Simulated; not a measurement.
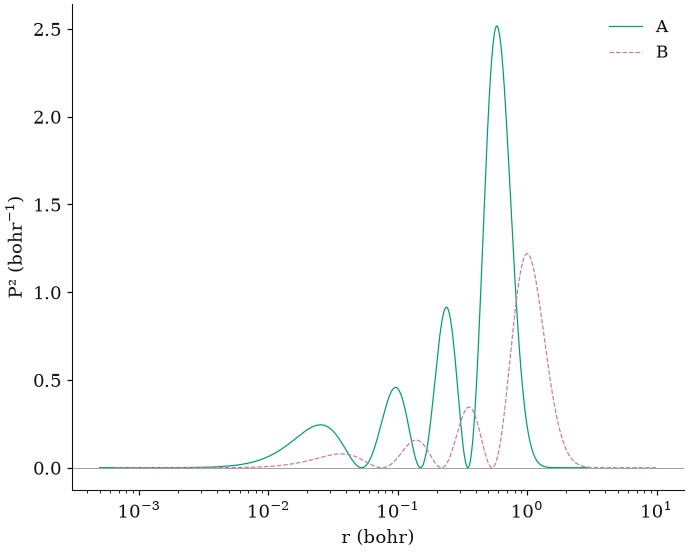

Two nuclei with the same 77 electrons, [Xe] 4f14 5d7 6s2 (high spin), were computed: Ir; Md²⁴⁺. All numbers are computed, not measured: scalar-relativistic Kohn-Sham, r2SCAN, spin-polarised, spherical densities, finite nucleus (the in-house radial solver).

The plot shows P² of the 5p down orbital in both runs (large components where relativistic).

Q: Assign A and B.

Answer: A is Md²⁴⁺ (⟨r⟩ = 0.600 bohr, eigenvalue −863.1 eV); B is Ir (⟨r⟩ = 1.13 bohr, eigenvalue −55.0 eV). The larger nuclear charge pulls the orbital in.

Two timed runs behind this took 0.37 s of wall time each, on one thread (processor not recorded).
